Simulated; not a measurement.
# How many bands does the GW gap of MoS2/WS2 (heterobilayer) need?

Aim: see how the G0W0 gap of MoS2/WS2 (heterobilayer) on PBEsol moves with empty bands and screening cutoff, and what each rung costs.

Calculated with an electronic-structure code; G0W0 on PBEsol, plane waves, PAW.

## 1. The structure

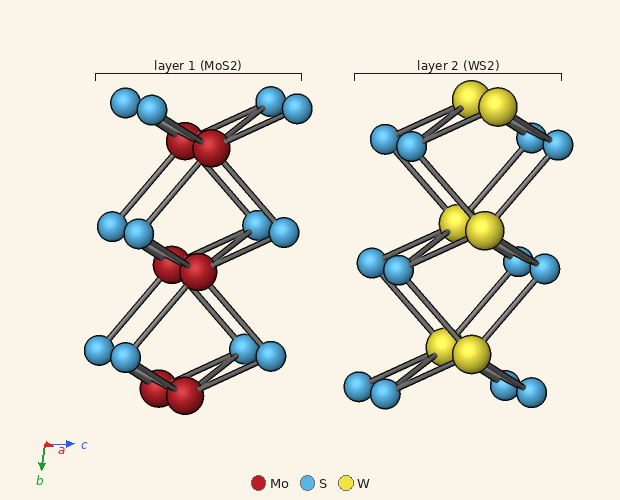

Start, viewed from the side, with the c axis across the page; molybdenum red, sulfur blue, tungsten yellow. 2×3×1 cells are drawn.

The cell holds 6 atoms: 1 Mo, 4 S and 1 W. Its edges and angles: a = 3.116 Å, b = 3.116 Å, c = 41.200 Å, α = 90.0°, β = 90.0°, γ = 120.0°. Regions: layer 1 (MoS2), 3 atoms (1 Mo and 2 S); layer 2 (WS2), 3 atoms (1 W and 2 S). Vacuum lies along c.

The structure was relaxed with PBEsol-D3(BJ). The runs that relaxed it are not among those shown. Spin-orbit coupling is left out unless a step names it. The default PAW set here is soft_2. Its files were made with PBE. The Coulomb interaction is cut off across the vacuum.

## 2. 278 empty bands, screening to 50 eV

Now the one-shot GW correction: screening in the RPA, then the self-energy of the levels asked for.

input.yaml

```yaml
crystal:
  lattice:
    - [3.1162077438, 0.0, 0.0]
    - [-1.5581038719, 2.6987150696, 0.0]
    - [0.0, 0.0, 41.2]
  atoms:
    - { symbol: Mo, position: [0.3333333333, 0.6666666667, 0.428487749] }
    - { symbol: S, position: [0.6666666667, 0.3333333333, 0.4664047126] }
    - { symbol: S, position: [0.6666666667, 0.3333333333, 0.3905527484] }
    - { symbol: W, position: [0.6666666667, 0.3333333333, 0.5712390979] }
    - { symbol: S, position: [0.3333333333, 0.6666666667, 0.6094472516] }
    - { symbol: S, position: [0.3333333333, 0.6666666667, 0.5330444421] }
  periodic: [true, true, false]
kpoints:
  mp_grid: { grid: [9, 9, 1] }
hamiltonian:
  xc: pbesol
scf:
  occupations: { method: fixed }
gw:
  n_empty_bands: 278
  ecut_chi: 50
  qp_bands: [v2, c2]
  qp_kpoints: band_edges
  screening: { model: contour_deformation }
```

Command:

```sh
$ dft run input.yaml --threads 3 --pin off --max-ram 92160MiB --backend cuda --events-out ev --progress --plain --runs-dir out --devices 1 --max-vram 13GiB  # rebuilt from the run's record
```

Numbers of over 12 decimals in the logs are rounded to 6 here.

Log:

```text
GPUs: using 1 of 1 available (devices: 1).
Engine: dft, x86_64-unknown-linux-gnu
Pseudopotentials: kind: paw
Pseudopotential: Mo, paw, valence charge 14, recommended cutoff 420 eV (normal), Mo.paw
Pseudopotential: S, paw, valence charge 6, recommended cutoff 420 eV (normal), S.paw
Pseudopotential: W, paw, valence charge 14, recommended cutoff 420 eV (normal), W.paw
Functional definition: PBEsol
  exchange = pbesol_x
  correlation = pbesol_c
device memory: the entry about to start is reckoned to put 2.4 GiB on a device that reports 45.0 GiB free (of which the cap on the GPU budget leaves the run 13.0 GiB)
GPU FFT provider: cuFFT
GPU libraries: cuBLAS 13.8.2, cuFFT 12.4.0, cuSOLVER 12.3.4
Crystal: 6 atoms, lattice volume = 346.482 Å³
Basis set: ecut = 420 eV, 6725 PW (Γ)
Bands: 32, of which v1, the nominal top of the filled ones, is band 26 counted from 1 (25 counted from 0)
Symmetry: 6 space group operations
Space group: P3m1 (ITA 156), of the structure as read, at distance tolerance 7.0e-5 Å
k-points: 12 of 81 (time reversal used)
Non-local potential: Mo, projectors of the file, l = 0: 3, l = 1: 2, l = 2: 2, l = 3: 1
Non-local potential: S, projectors of the file, l = 0: 2, l = 1: 2, l = 2: 2
Non-local potential: W, projectors of the file, l = 0: 3, l = 1: 2, l = 2: 2, l = 3: 1
PAW form: soft (Blöchl's): semilocal exchange-correlation on the pseudo side does not see the compensation charge
PAW frozen core: Mo, regenerated for the run's functional, and the local potential with it (the file was generated under x = pbe(κ = 0.804, μ = 0.219515), c = pbe(β = 0.066725))
PAW frozen core: S, regenerated for the run's functional, and the local potential with it (the file was generated under x = pbe(κ = 0.804, μ = 0.219515), c = pbe(β = 0.066725))
PAW frozen core: W, regenerated for the run's functional, and the local potential with it (the file was generated under x = pbe(κ = 0.804, μ = 0.219515), c = pbe(β = 0.066725))
PAW one-centre angular grid: Mo, 590 points (default); XC on 64 Gauss nodes
PAW one-centre angular grid: S, 110 points (default); XC on 64 Gauss nodes
PAW one-centre angular grid: W, 590 points (default); XC on 64 Gauss nodes
Initial density: superposition of atomic densities (neutral atoms: chi_scale 0, normalization atom), corrected by the library's trained network
Initial wavefunctions: pseudopotential atomic-orbital guess
GPU buffer pool allocated for 165888 grid points (all kernels)
GPU transforms: local potential and band sums: pruned to the plane-wave sphere, on 24×24×288
Functional: x = pbesol(κ = 0.804, μ = 0.123457), c = pbesol(β = 0.046)
SCF iter   1: F=—  HF=-18699.178275 eV  |F-HF|=—  |Δ(HF+E_count)|=         —  Δρ=4.49e-3  dr2=1.41e-1  ethr=1.77e-3  ⟨swp⟩=7.0  Hψ=2303  notcnv=0  defer=44
preconditioner: auto → Resta (q_TF=auto, 1.989 Å⁻¹)  ε∞=3.1  [insulator: Δε(μ)=1.159 eV  Ē_g=8.225 eV  n_scr=26 (ndim 8)  ℏωp=12.0 eV  f_vac=0.692  ε∞_Penn≈3.1  vacuum switching on, ρ_ref=4.9e-3 e/Å³]
SCF iter   2: F=—  HF=-18699.178332 eV  |F-HF|=—  |Δ(HF+E_count)|=   5.72e-5  Δρ=2.67e-3  dr2=8.05e-2  ethr=2.71e-4  ⟨swp⟩=4.6  Hψ=1029  notcnv=0  defer=48
SCF iter   3: F=—  HF=-18699.170430 eV  |F-HF|=—  |Δ(HF+E_count)|=   7.90e-3  Δρ=1.45e-3  dr2=4.36e-3  ethr=1.55e-4  ⟨swp⟩=3.0  Hψ=578  notcnv=0  defer=48
SCF iter   4: F=—  HF=-18699.172955 eV  |F-HF|=—  |Δ(HF+E_count)|=   2.52e-3  Δρ=7.26e-4  dr2=3.20e-3  ethr=8.38e-6  ⟨swp⟩=3.5  Hψ=966  notcnv=0  defer=48
SCF iter   5: F=—  HF=-18699.173116 eV  |F-HF|=—  |Δ(HF+E_count)|=   1.62e-4  Δρ=1.97e-4  dr2=3.39e-4  ethr=6.15e-6  ⟨swp⟩=2.9  Hψ=590  notcnv=0  defer=48
SCF iter   6: F=—  HF=-18699.173141 eV  |F-HF|=—  |Δ(HF+E_count)|=   2.44e-5  Δρ=9.61e-5  dr2=1.46e-4  ethr=6.51e-7  ⟨swp⟩=3.4  Hψ=786  notcnv=0  defer=48
SCF iter   7: F=—  HF=-18699.173141 eV  |F-HF|=—  |Δ(HF+E_count)|=   1.91e-7  Δρ=4.91e-5  dr2=2.86e-5  ethr=2.81e-7  ⟨swp⟩=2.6  Hψ=646  notcnv=0  defer=47
SCF iter   8: F=—  HF=-18699.173140 eV  |F-HF|=—  |Δ(HF+E_count)|=   9.85e-7  Δρ=1.99e-5  dr2=2.98e-6  ethr=5.50e-8  ⟨swp⟩=3.0  Hψ=692  notcnv=0  defer=47
SCF iter   9: F=—  HF=-18699.173140 eV  |F-HF|=—  |Δ(HF+E_count)|=   6.69e-7  Δρ=1.34e-5  dr2=1.60e-6  ethr=5.73e-9  ⟨swp⟩=3.0  Hψ=775  notcnv=0  defer=47
SCF iter  10: F=-18699.173140 eV  HF=-18699.173140 eV  |F-HF|=2.12e-9  |Δ(HF+E_count)|=   1.78e-8  Δρ=3.38e-6  dr2=7.14e-8  ethr=1.92e-10  ⟨swp⟩=14.8  Hψ=2666  notcnv=0
SCF 1 converged in 10 iterations: F = -18699.173140 eV  dr2 = 7.14e-8
  greatest PAW one-centre occupation: 1.000 electrons in one spin orbital (limit 2), on the W atom at site 3 (counted from 0), in its partial waves of l = 0
device memory: the entry about to start is reckoned to put 2.6 GiB (of the 2.8 GiB reckoned in all, the device holds 0.2 GiB already) on a device that reports 43.7 GiB free (of which the cap on the GPU budget leaves the run 12.8 GiB)
NSCF: frozen V_eff on 12 k-points, pencils in batches of 32, up to order 128
the band table was solved once the SCF had ended and its energy, with any forces and stress, was formed, with the checks that follow a solve (2335 applications of the Hamiltonian). They found nothing against the state; the energy, forces and stress were not computed again (output.eigenvalues in the input reference)
device memory: the entry about to start is reckoned to put 5.9 GiB on a device that reports 43.9 GiB free (of which the cap on the GPU budget leaves the run 13.0 GiB)
NSCF: frozen V_eff on 12 k-points
G₀W₀ screening: q 1/12
[... further progress lines ...]
device memory: the entry about to start is reckoned to put 1.2 GiB on a device that reports 42.2 GiB free (of which the cap on the GPU budget leaves the run 13.0 GiB)
NSCF: frozen V_eff on 1 k-points
SCF converged after 10 iterations
Free energy (F): -18699.173140 eV
Harris-Foulkes:  -18699.173140 eV  (|F-HF|=2.12e-9)
Internal energy: -18699.173140 eV  (E = F + TS)
E sigma→0 (E₀):  -18699.173140 eV
Fermi energy:    -5.240719 eV
--- Per-component energies (eV) ---
  E_band       = -1200.536471
  E_kinetic    = 1326.841533
  E_local      = -196623.581450  (includes V_loc(G=0)·N_el)
  E_nonlocal   = 261.961987
  E_hartree    = 97474.050679
  E_xc         = -835.854502
  E_vxc        = -821.483281  (∫ρ·V_xc dr)
  E_paw        = -13916.623378  (= ΣΔE_a)
  E_vpaw       = -292.360478  (= ΣTr[D̂ρ^β])
  E_aug_tail   = -0.000034  (compensation charges beyond the density's cutoff)
  E_ewald      = 93613.353135
  E_core_change = 0.678889  (= ΣΔE_core)
  E_smearing   = -0.000000  (= −TS)
  E_closure    = -0.000000  (closes the sum)
  Σ components = -18699.173140   (vs F -18699.173140, Δ=0.00e0)
--- Band table (eV; the first three rows and the last of 12) ---
  k-point 0: bands = [... 22 lower, -7.2442, -7.2442, -6.2370, -5.2407, -2.9900, -2.9900, -2.7690, -2.7690, ... 2 higher]
  k-point 1: bands = [... 22 lower, -7.2088, -6.8012, -6.2592, -5.5929, -3.1965, -3.1490, -2.9895, -2.9442, ... 2 higher]
  k-point 2: bands = [... 22 lower, -7.4695, -7.0094, -6.6027, -6.4983, -3.7651, -3.3780, -3.2907, -3.0061, ... 2 higher]
  k-point 11: bands = [... 22 lower, -8.0959, -8.0923, -5.9685, -5.7265, -4.0227, -3.6676, -3.2119, -2.2905, ... 2 higher]
--- G₀W₀: contour deformation, 7 samples at zero and on the imaginary axis and 2 off it, 81 q-points, 278 empty bands' worth ---
  eigenvalues of the whole cell's RPA ε∞ on this k-mesh (on a slab, of 1 + 4πα/V) = 1.2452, 5.0157, 5.0157; static W/v taken at q = 0 is 0.374283
  bands read: the sum over 304 bands ends inside a degenerate multiplet in 1 slot, whose members it reads at an even weight; the widest, k=0: bands 304 to 305 (counted from 1) at 1/2 each
  gw.qp_kpoints: band_edges: 10 of 12 stored k-points solved, in 1 pass; an edge of the gap read off the rows below is read off those points alone
    valence top: of the k-points left out ik 8 came nearest to being solved in a further pass, in band 25 (counted from 1, as in the quasiparticle table): it holds the edge there only if its correction is more favourable than any solved in that band by at least 1.069 eV; those differ by 0.238 eV
    conduction bottom: of the k-points left out ik 4 came nearest to being solved in a further pass, in band 27 (counted from 1, as in the quasiparticle table): it holds the edge there only if its correction is more favourable than any solved in that band by at least 0.595 eV; those differ by 0.212 eV
    ik  band        ε_KS         Σx   Σc(E_QP)       V_xc       Z   E_QP_lin       E_QP  E_QP is
     0    25     -6.2370   -18.4696     1.2920   -17.3295  0.7426    -6.0854    -6.0850  root
     0    26     -5.2407   -19.2682     0.9712   -18.5421  0.7532    -4.9964    -4.9956  root
     0    27     -2.9900   -13.7259    -3.7977   -18.4695  0.7416    -2.0206    -2.0441  root
     0    28     -2.9900   -13.7259    -3.7977   -18.4695  0.7416    -2.0206    -2.0441  root
     1    25     -6.2592   -18.7491     1.3297   -17.5895  0.7424    -6.0896    -6.0891  root
     1    26     -5.5929   -19.2409     1.1391   -18.3249  0.7517    -5.3705    -5.3698  root
     1    27     -3.1965   -13.5714    -3.7871   -18.2715  0.7393    -2.2606    -2.2836  root
     1    28     -3.1490   -13.8523    -3.7739   -18.5353  0.7430    -2.2176    -2.2398  root
     2    25     -6.6027   -19.1901     1.4833   -17.9211  0.7377    -6.3891    -6.3884  root
     2    26     -6.4983   -19.1526     1.4577   -17.8664  0.7450    -6.3271    -6.3267  root
     2    27     -3.7651   -13.4194    -3.5588   -17.8096  0.7486    -2.9184    -2.9337  root
     2    28     -3.3780   -14.3878    -3.6396   -18.9422  0.7363    -2.4403    -2.4632  root
     3    25     -7.1194   -18.6319     1.7358   -16.9996  0.7369    -7.0161    -7.0158  root
     3    26     -6.8997   -19.0078     1.6458   -17.5382  0.7383    -6.7240    -6.7234  root
     3    27     -3.5715   -14.1295    -3.8644   -18.9036  0.7410    -2.6403    -2.6618  root
     3    28     -3.5538   -15.3957    -3.8666   -20.2768  0.7334    -2.5111    -2.5392  root
     5    25     -6.4334   -19.2487     1.4379   -18.0215  0.7389    -6.2234    -6.2226  root
     5    26     -6.2170   -19.2343     1.3824   -18.0375  0.7477    -6.0320    -6.0314  root
     5    27     -3.7679   -13.4074    -3.4389   -17.6641  0.7495    -2.9357    -2.9502  root
     5    28     -3.4149   -13.6492    -3.7879   -18.3609  0.7487    -2.4704    -2.4910  root
     6    25     -6.7817   -19.7138     1.6186   -18.3655  0.7319    -6.5130    -6.5114  root
     6    26     -6.6920   -19.5430     1.6027   -18.0892  0.7450    -6.5436    -6.5431  root
     6    27     -4.0715   -13.5586    -3.4350   -17.8269  0.7524    -3.2240    -3.2382  root
     6    28     -3.5223   -13.8762    -3.6523   -18.4028  0.7495    -2.6301    -2.6479  root
[...]
10    25     -6.2756   -18.9379     1.0735   -18.1379  0.7433    -6.0033    -6.0021  root
    10    26     -6.0966   -19.0149     1.0574   -18.1746  0.7513    -5.8802    -5.8795  root
    10    27     -3.6964   -15.8274    -3.6804   -20.5114  0.7358    -2.6667    -2.6928  root
    10    28     -3.2131   -15.3173    -3.6732   -19.8825  0.7507    -2.3020    -2.3210  root
    11    25     -5.9685   -19.0154     0.7483   -18.6087  0.7438    -5.6285    -5.6269  root
    11    26     -5.7265   -18.9324     0.7443   -18.4207  0.7554    -5.4946    -5.4939  root
    11    27     -4.0227   -16.1725    -3.4739   -20.6762  0.7396    -2.9684    -2.9929  root
    11    28     -3.6676   -15.8619    -3.3797   -20.1497  0.7587    -2.7433    -2.7595  root
```

Wall time 52 s (1 × NVIDIA H100 80GB HBM3 (shared by 6 runs) with 3 threads of AMD EPYC 7R13 (Zen 3), shared host); peak memory 1.8 GiB.

The column dr2 measures how far the density is from self-consistency, as an energy; F and HF (Harris–Foulkes) agree once it is small.

This step gave:

* bands summed: 304
* plane waves in the screening matrix: 269
* q-points in the mesh: 81
* G0W0 gap on the mesh: 1.757 eV
* k of the valence top: 0, 0, 0
* k of the conduction bottom: 0.1111, 0.2222, 0
* starting gap on the mesh: 1.169 eV
* Z at the valence top: 0.7532
* Z at the conduction bottom: 0.7524
* least direct G0W0 gap on the computed points: 2.501 eV

The gap on the mesh goes from 1.17 eV to 1.76 eV, a correction of +0.59 eV. Between the two edge states, bare exchange in place of the xc potential would open the gap by 4.99 eV, and correlation takes back 4.41 eV.

## 3. 671 empty bands, screening to 90 eV

Bands and screening cutoff are moved together, since each hides the error of the other.

input.yaml: that of step 2 with these lines changed.

```diff
@@ -19,5 +19,6 @@
   occupations: { method: fixed }
+  convergence: { dr2_threshold: 1.0e-10 }
 gw:
-  n_empty_bands: 278
-  ecut_chi: 50
+  n_empty_bands: 671
+  ecut_chi: 90.0
   qp_bands: [v2, c2]
```

Log:

```text
GPUs: using 1 of 1 available (devices: 1).
[...]
GPU FFT provider: cuFFT
GPU libraries: cuBLAS 13.8.2, cuFFT 12.4.0, cuSOLVER 12.3.4
Crystal: 6 atoms, lattice volume = 346.482 Å³
Basis set: ecut = 420 eV, 6725 PW (Γ)
Bands: 32, of which v1, the nominal top of the filled ones, is band 26 counted from 1 (25 counted from 0)
[... 1 set-up line as in the run before ...]
[...]
k-points: 12 of 81 (time reversal used)
[...]
GPU buffer pool allocated for 165888 grid points (all kernels)
[...]
SCF iter   1: F=—  HF=-18699.178275 eV  |F-HF|=—  |Δ(HF+E_count)|=         —  Δρ=4.49e-3  dr2=1.41e-1  ethr=1.77e-3  ⟨swp⟩=7.0  Hψ=2303  notcnv=0  defer=44
[...]
SCF iter  15: F=-18699.173140 eV  HF=-18699.173140 eV  |F-HF|=1.35e-10  |Δ(HF+E_count)|=  2.55e-11  Δρ=1.60e-8  dr2=1.84e-12  ethr=1.00e-12  ⟨swp⟩=2.0  Hψ=1031  notcnv=0
SCF 1 converged in 15 iterations: F = -18699.173140 eV  dr2 = 1.84e-12
[...]
NSCF: frozen V_eff on 12 k-points, pencils in batches of 32, up to order 128
[...]
NSCF: frozen V_eff on 12 k-points
WARN: eigensolver did not converge (k=1): 2 band(s) unlocked after 6 eigensolves, warm-restarted (20 sweeps on the last) at ethr=1.43e-11 eV (storage-precision floor; scheduled 1.00e-12 eV) (lowest unlocked band 700, counted from 0; max residual 4.03e-5 eV among the unlocked bands, 4.03e-5 eV over every band; other slots of this pass that fall short are told together in one closing line; warning suppressed until the next SCF loop or pass starts)
G₀W₀ screening: q 1/12
[... further progress lines ...]
[...]
k-point 11: bands = [... 22 lower, -8.0953, -8.0917, -5.9679, -5.7259, -4.0221, -3.6671, -3.2113, -2.2899, ... 2 higher]
[...]
band pass: the eigensolver left bands unlocked in 1 slot; of largest residual, k=1: 1 band unlocked, the lowest band 701 (counted from 1), max residual 4.03e-5 eV over all its bands; `*` marks the rows of those k-points, and any row can be off: every row's sums read bands of every k-point
[...]
0    25     -6.2364   -18.4695     1.0243   -17.3295  0.7368    -6.3524    -6.3521  root
     0    26     -5.2401   -19.2683     0.6438   -18.5421  0.7461    -5.3226    -5.3224  root
     0    27     -2.9894   -13.7259    -4.1079   -18.4695  0.7350    -2.3440    -2.3537  root
     0    28     -2.9894   -13.7259    -4.1079   -18.4695  0.7350    -2.3440    -2.3537  root
     1    25     -6.2586   -18.7491     1.0544   -17.5895  0.7364    -6.3640    -6.3638  root *
     1    26     -5.5923   -19.2409     0.8199   -18.3249  0.7448    -5.6886    -5.6884  root *
     1    27     -3.1958   -13.5714    -4.0803   -18.2714  0.7328    -2.5665    -2.5761  root *
     1    28     -3.1484   -13.8523    -4.0774   -18.5354  0.7363    -2.5337    -2.5428  root *
     2    25     -6.6021   -19.1900     1.2028   -17.9210  0.7317    -6.6683    -6.6682  root
     2    26     -6.4977   -19.1526     1.1685   -17.8665  0.7390    -6.6155    -6.6153  root
     2    27     -3.7645   -13.4194    -3.8341   -17.8096  0.7423    -3.2020    -3.2084  root
     2    28     -3.3773   -14.3878    -3.9456   -18.9422  0.7295    -2.7594    -2.7686  root
[...]
11    25     -5.9679   -19.0153     0.4633   -18.6086  0.7381    -5.9113    -5.9113  root
    11    26     -5.7259   -18.9325     0.4492   -18.4207  0.7498    -5.7885    -5.7884  root
    11    27     -4.0221   -16.1724    -3.7836   -20.6762  0.7325    -3.2913    -3.3019  root
    11    28     -3.6671   -15.8619    -3.6991   -20.1497  0.7521    -3.0721    -3.0783  root
[key lines of the parts left out:]
SCF converged after 15 iterations
Free energy (F): -18699.173140 eV
Fermi energy:    -5.240111 eV
```

The job ended after 3.4 min (1 × NVIDIA H100 80GB HBM3 (shared by 6 runs) with 3 threads; peak memory 3.2 GiB; 5.6 min of CPU time).

Numbers from this step:

| Property | Result |
| --- | --- |
| bands summed | 697 |
| plane waves in the screening matrix | 717 |
| q-points in the mesh | 81 |
| G0W0 gap on the mesh | 1.817 eV |
| k of the valence top | 0, 0, 0 |
| k of the conduction bottom | 0.1111, 0.2222, 0 |
| starting gap on the mesh | 1.169 eV |
| Z at the valence top | 0.7461 |
| Z at the conduction bottom | 0.7465 |
| least direct G0W0 gap on the computed points | 2.486 eV |

Against the run with 9×9×1 mesh, 278 empty bands, screening to 50 eV, the gap moves by +0.06 eV.

## 4. The runs together

Times are wall times on 1 × NVIDIA H100 80GB HBM3 (shared by 6 runs) with 3 threads of AMD EPYC 7R13 (Zen 3), shared host, good to a factor of about two.

```tsv
mesh	files	frequency	bands summed	cutoff (eV)	start (eV)	G0W0 (eV)	time	host memory (GiB)
9×9×1	default PAW	contour deformation	304	50	1.169	1.757	52 s	1.8
9×9×1	default PAW	contour deformation	697	90	1.169	1.817	3.4 min	3.2
```

How the two edges are built up, in eV (the quasiparticle level is the starting level plus Σx plus Σc less Vxc):

```tsv
run	edge	start	Σx	Σc	Vxc	Z	QP
304 bands	valence top	-5.24	-19.27	0.97	-18.54	0.75	-5.00
304 bands	conduction bottom	-4.07	-13.56	-3.44	-17.83	0.75	-3.24
697 bands	valence top	-5.24	-19.27	0.64	-18.54	0.75	-5.32
697 bands	conduction bottom	-4.07	-13.56	-3.70	-17.83	0.75	-3.51
```

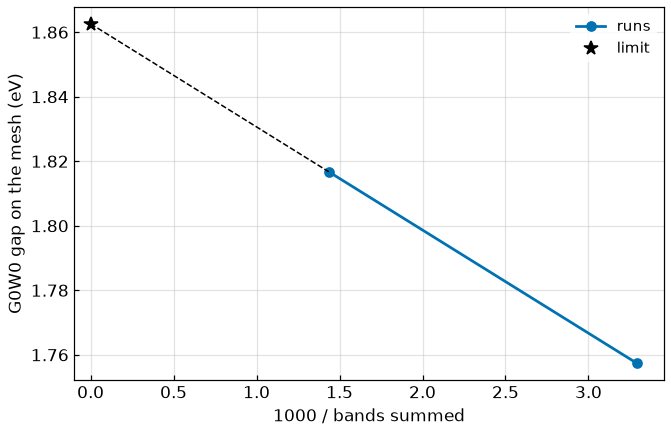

The gap against one over the number of bands; the dashed line carries the two highest rungs to the limit.

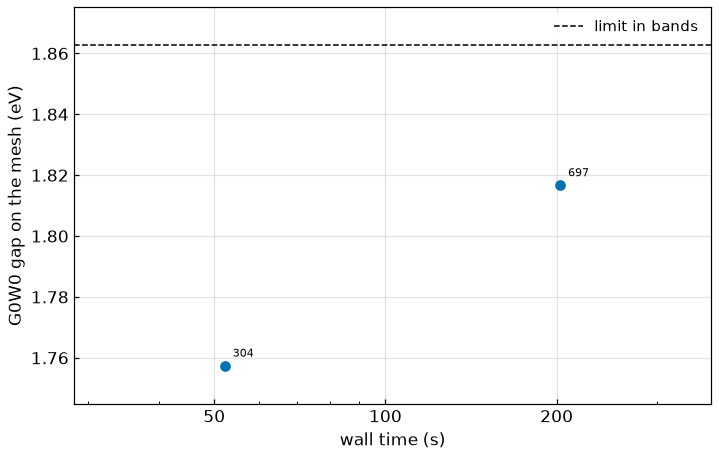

Result against wall time.

## 5. Outcome

* 304 bands, 50 eV: 1.757 eV
* 697 bands, 90 eV: 1.817 eV
* estimated limit in bands and cutoff: 1.86 eV
* mesh and start: 9×9×1, PBEsol

A line in one over the bands through the two rungs gives 1.86 eV, +0.05 eV from the top rung; with two points alone it is an unchecked estimate. The rungs stand 0.11 eV (304 bands) and 0.05 eV (697 bands) from it. From 304 to 697 bands the gap moves by +0.06 eV while the time grows 3.9-fold. Σc changes by −0.33 eV at the valence top and −0.27 eV at the conduction bottom, so the levels themselves move more than the gap between them. The 9×9×1 mesh misses a band edge: over a band path and its finer mesh (run apart) the PBEsol gap is 1.08 eV, so the G0W0 gap over the zone may lie about 0.09 eV below its value on the mesh. The mesh in the plane is coarse for a sheet; gap and any exciton binding can still move on denser ones. The many-body steps are scalar-relativistic: spin-orbit coupling is not in them.

[Paths, hosts, dates, memory and timing lines, banners, echoed tables and standing remarks are left out of the program output.]

[Logs are printed without paths, hosts, clocks, repeated set-up lines and the standing remarks that a program may print on its own settings, such as how far it seeks lower states.]

[Runs of the session that timed out or met a known fault of the program may be left out.]

[Cells called generated may have been cut or substituted from an entry of the Crystallography Open Database or the Materials Project.]

[Hosts, paths, dates, database ids (printed as entryN), source tags and the programs' standing remarks are cut or masked in the printed files.]
